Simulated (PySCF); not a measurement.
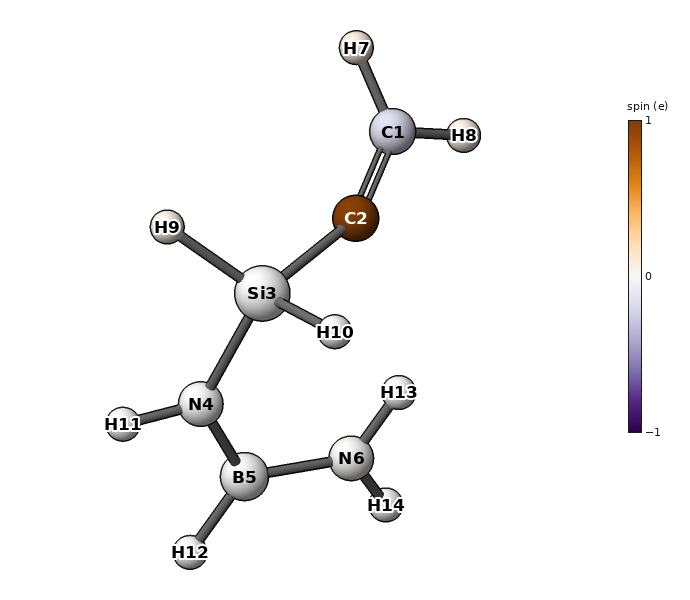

Atoms are coloured by their Mulliken spin populations. State: neutral, doublet. Computed geometry: GFN2-xTB optimisation. No frequency run is at hand to confirm it as a minimum. Level of theory: UKS B3LYP, pcH-1 on B C H N Si, non-relativistic (PySCF 2.14.0).

Give the Mulliken spin populations atom by atom.

```csv
atom,value (e)
C1,−0.18
C2,0.97
Si3,−0.01
N4,0.00
B5,0.00
N6,0.02
H7,0.08
H8,0.06
H9,0.05
H10,0.00
H11,0.00
H12,0.00
H13,0.00
H14,0.00
```

Mulliken values depend strongly on the basis set. The geometry is semi-empirical. Around B, Si such bond lengths and angles can be off by a tenth of an ångström or more and by several degrees, and values that hang on the shape move with them.

Cost: the PySCF run behind this (14 atoms in its input) took 44 s (wall time) on one thread of Arm Neoverse V2, with a peak memory of 0.88 GiB. The host was shared, so the time is rough.
